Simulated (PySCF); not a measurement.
## HCl (charge +1): geometry relaxation

The run: geometry relaxation of HCl, charge +1, multiplicity 2. Method and program: HF/3-21G, UHF (PySCF 2.14.0).

The atoms were displaced at random from an optimised geometry. The geometry is that of the parent species in another charge or spin state.

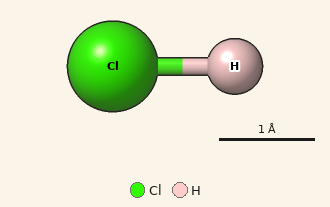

*The input geometry (ball-and-stick view, seen on its broad side).*

Bond lengths as drawn: Cl–H 1.28 Å.

Input file (calc.py):
```python
import numpy
from pyscf import gto, scf, symm
from pyscf.hessian import thermo
from pyscf.geomopt.geometric_solver import kernel as optimise

mol = gto.M(
    atom='''
Cl     0.564728    -0.159956     0.278520
H     -0.554176     0.157827    -0.264725
''',
    max_memory=1860,
    spin=1,
    basis='3-21g',
    verbose=3,
    charge=1,
)

calc0 = scf.UHF(mol)
calc0.conv_tol = 1e-10
calc0 = calc0.newton()
converged, mol_eq = optimise(calc0, maxsteps=80)
print('converged:', converged)
print(mol_eq.tostring())

calc0.reset(mol_eq)
mol = mol_eq
calc0.kernel()
energy = calc0.e_tot
print('E(%s) = %.9f' % ('HF', energy))
hess = calc0.Hessian().kernel()
modes = thermo.harmonic_analysis(mol, hess)
print('frequencies (1/cm)', numpy.round(modes['freq_wavenumber'], 1))
symm.geom.TOLERANCE = 1e-3  # for the symmetry number
th = thermo.thermo(calc0, modes['freq_au'], 298.15, 101325)
thermo.dump_thermo(mol, th)
```

Machine: 1 thread of Arm Neoverse V2, 112 GiB of memory available, shared host.

Launched with:
```bash
OMP_NUM_THREADS=1 python calc.py
```

The program's output:
```
#|     Arguments passed to driver run_optimizer():      |#
customengine              <pyscf.geomopt.geometric_solver.PySCFEngine object>
maxiter                   80
----------------------------------------------------------
Custom engine selected.
Bonds will be generated from interatomic distances less than 1.20 times sum of covalent radii
6 internal coordinates being used (instead of 6 Cartesians)
Internal coordinate system (atoms numbered from 1):
Distance 1-2
Translation-X 1-2
Translation-Y 1-2
Translation-Z 1-2
Rotation-A 1-2
Rotation-B 1-2
Rotation-C 1-2
<class 'geometric.internal.Distance'> : 1
<class 'geometric.internal.TranslationX'> : 1
<class 'geometric.internal.TranslationY'> : 1
<class 'geometric.internal.TranslationZ'> : 1
<class 'geometric.internal.RotationA'> : 1
<class 'geometric.internal.RotationB'> : 1
<class 'geometric.internal.RotationC'> : 1
> ===== Optimization Info: ====
> Job type: Energy minimization
> Maximum number of optimization cycles: 80
> Initial / maximum trust radius (Angstrom): 0.100 / 0.300
> Convergence Criteria:
> Will converge when all 5 criteria are reached:
>  |Delta-E| < 1.00e-06
>  RMS-Grad  < 3.00e-04
>  Max-Grad  < 4.50e-04
>  RMS-Disp  < 1.20e-03
>  Max-Disp  < 1.80e-03
> === End Optimization Info ===

Geometry optimization cycle 1
Cartesian coordinates (Angstrom)
 Atom        New coordinates             dX        dY        dZ
  Cl   0.564728  -0.159956   0.278520    0.000000  0.000000  0.000000
   H  -0.554176   0.157827  -0.264725    0.000000  0.000000  0.000000

WARN: Mole.unit (angstrom) is changed to Bohr

WARN: HOMO -0.451552491547915 >= LUMO -0.451552491547915

converged SCF energy = -457.433217741799  <S^2> = 0.75255627  2S+1 = 2.0025546
--------------- SecondOrderUHF_Scanner gradients ---------------
         x                y                z
0 Cl    -0.0210729197     0.0059849778    -0.0102312247
1 H     0.0210729197    -0.0059849778     0.0102312247
----------------------------------------------
cycle 1: E = -457.433217742  dE = -457.433  norm(grad) = 0.0341926
Step    0 : Gradient = 2.418e-02/2.418e-02 (rms/max) Energy = -457.4332177418
Hessian Eigenvalues: 5.00000e-02 5.00000e-02 5.00000e-02 ... 5.00000e-02 5.00000e-02 3.14852e-01

Geometry optimization cycle 2
Cartesian coordinates (Angstrom)
 Atom        New coordinates             dX        dY        dZ
  Cl   0.582437  -0.164986   0.287118    0.017709 -0.005030  0.008598
   H  -0.571885   0.162857  -0.273323   -0.017709  0.005030 -0.008598
converged SCF energy = -457.434238614555  <S^2> = 0.75305057  2S+1 = 2.0030482
--------------- SecondOrderUHF_Scanner gradients ---------------
         x                y                z
0 Cl    -0.0028792113     0.0008177327    -0.0013979011
1 H     0.0028792113    -0.0008177327     0.0013979011
----------------------------------------------
cycle 2: E = -457.434238615  dE = -0.00102087  norm(grad) = 0.00467176
Step    1 : Displace = 2.032e-02/2.032e-02 (rms/max) Trust = 1.000e-01 (=) Grad = 3.303e-03/3.303e-03 (rms/max) E (change) = -457.4342386146 (-1.021e-03) Quality = 1.100
Hessian Eigenvalues: 5.00000e-02 5.00000e-02 5.00000e-02 ... 5.00000e-02 5.00000e-02 2.71833e-01

Geometry optimization cycle 3
Cartesian coordinates (Angstrom)
 Atom        New coordinates             dX        dY        dZ
  Cl   0.585239  -0.165781   0.288479    0.002802 -0.000796  0.001361
   H  -0.574687   0.163652  -0.274684   -0.002802  0.000796 -0.001361
converged SCF energy = -457.434261410524  <S^2> = 0.75314413  2S+1 = 2.0031417
--------------- SecondOrderUHF_Scanner gradients ---------------
         x                y                z
0 Cl    -0.0004077730     0.0001158127    -0.0001979800
1 H     0.0004077730    -0.0001158127     0.0001979800
----------------------------------------------
cycle 3: E = -457.434261411  dE = -2.2796e-05  norm(grad) = 0.000661646
Step    2 : Displace = 3.215e-03/3.215e-03 (rms/max) Trust = 1.414e-01 (+) Grad = 4.679e-04/4.679e-04 (rms/max) E (change) = -457.4342614105 (-2.280e-05) Quality = 1.136
Hessian Eigenvalues: 5.00000e-02 5.00000e-02 5.00000e-02 ... 5.00000e-02 5.00000e-02 2.33335e-01

Geometry optimization cycle 4
Cartesian coordinates (Angstrom)
 Atom        New coordinates             dX        dY        dZ
  Cl   0.585702  -0.165913   0.288703    0.000462 -0.000131  0.000224
   H  -0.575150   0.163784  -0.274908   -0.000462  0.000131 -0.000224
converged SCF energy = -457.434261890301  <S^2> = 0.75315995  2S+1 = 2.0031575
--------------- SecondOrderUHF_Scanner gradients ---------------
         x                y                z
0 Cl    -0.0000098786     0.0000028057    -0.0000047962
1 H     0.0000098786    -0.0000028057     0.0000047962
----------------------------------------------
cycle 4: E = -457.43426189  dE = -4.79777e-07  norm(grad) = 1.60289e-05
```

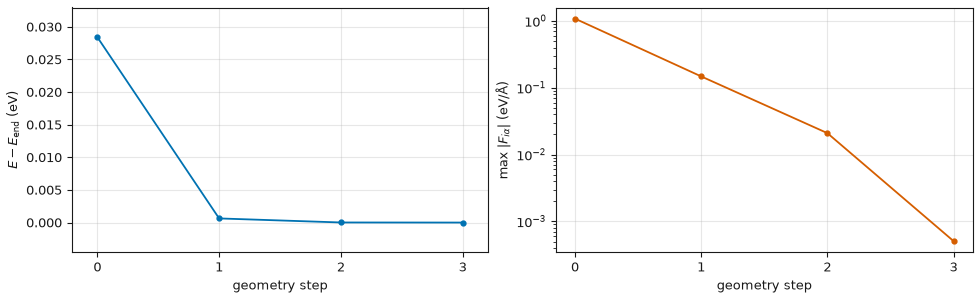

*Progress of the relaxation, step by step (steps are counted from 0).*

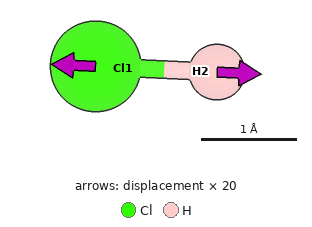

*The starting structure with the displacements as pink arrows, magnified 20 times (ball-and-stick view, seen at a tilt). The two geometries are laid on each other by the best rigid fit.*

After 3 geometry steps the energy has fallen by 0.028 eV. The largest force component goes from 1.1 to 0.00051 eV/Å. The largest moves after the best rigid fit, 0.024 Å, are those of Cl1 and H2. Largest moves by element: Cl 0.024 Å, H 0.024 Å. Among the contacts that change: Cl1–H2 1.284 → 1.332 Å. (Atoms are counted from 1 in the order of the input.)

```
Step    3 : Displace = 5.305e-04/5.305e-04 (rms/max) Trust = 2.000e-01 (+) Grad = 1.133e-05/1.133e-05 (rms/max) E (change) = -457.4342618903 (-4.798e-07) Quality = 1.023
Hessian Eigenvalues: 5.00000e-02 5.00000e-02 5.00000e-02 ... 5.00000e-02 5.00000e-02 2.33335e-01
Converged! =D

converged: True
Cl          0.58570169       -0.16591280        0.28870305
H          -0.57514969        0.16378380       -0.27490805

WARN: HOMO -0.449468542795195 >= LUMO -0.449468542795195

converged SCF energy = -457.434261890301  <S^2> = 0.75315994  2S+1 = 2.0031574
E(HF) = -457.434261890
frequencies (1/cm) [2473.6]
temperature 298.1500 [K]
pressure 101325.00 [Pa]
Rotational constants [GHz] inf 290.66718 290.66718
Symmetry number 1
Zero-point energy (ZPE) 0.00564 [Eh]   14795.437 [J/mol]
                           tot       elec      trans        rot        vib
Entropy [J/mol/K]       193.134      5.763    153.596     33.774      0.001
Cv [J/mol/K]             20.794      0.000     12.472      8.314      0.008
Cp [J/mol/K]             29.108      0.000     20.786      8.314      0.008
Internal energy [J/mol]                      3718.434   2478.956  14795.630
Internal energy [Eh]   -457.42627  -457.43426
Enthalpy [J/mol]                             6197.391   2478.956  14795.630
Enthalpy [Eh]          -457.42532
Gibbs free energy [J/mol]                  -39597.264  -7590.885  14795.421
Gibbs free energy [Eh] -457.44725
```

Trajectory as extended XYZ (Å, eV, eV/Å), 4 frames, from step=0 to step=3:
```
2
Properties=species:S:1:pos:R:3:forces:R:3 step=0 energy=-12447.39197
Cl    0.5647   -0.1600    0.2785    1.0836  -0.3078   0.5261
H    -0.5542    0.1578   -0.2647   -1.0836   0.3078  -0.5261
2
Properties=species:S:1:pos:R:3:forces:R:3 step=1 energy=-12447.41975
Cl    0.5824   -0.1650    0.2871    0.1481  -0.0420   0.0719
H    -0.5719    0.1629   -0.2733   -0.1481   0.0420  -0.0719
2
Properties=species:S:1:pos:R:3:forces:R:3 step=2 energy=-12447.42037
Cl    0.5852   -0.1658    0.2885    0.0210  -0.0060   0.0102
H    -0.5747    0.1637   -0.2747   -0.0210   0.0060  -0.0102
2
Properties=species:S:1:pos:R:3:forces:R:3 step=3 energy=-12447.42038
Cl    0.5857   -0.1659    0.2887    0.0005  -0.0001   0.0002
H    -0.5752    0.1638   -0.2749   -0.0005   0.0001  -0.0002
```

Summary:

```json
{"quantity": "outcome", "value": "converged"}
{"quantity": "total energy", "value": "−457.434262 hartree"}
{"quantity": "basis functions", "value": "15"}
{"quantity": "⟨S²⟩", "value": "0.753"}
{"quantity": "zero-point energy", "value": "0.005635 hartree"}
{"quantity": "wavenumbers, lowest and highest", "value": "2474 cm⁻¹"}
{"quantity": "wall time", "value": "0.94 s"}
{"quantity": "peak memory", "value": "0.13 GiB"}
```

Notes:

Further notes kept with the run: dipole of an ion depends on the origin.
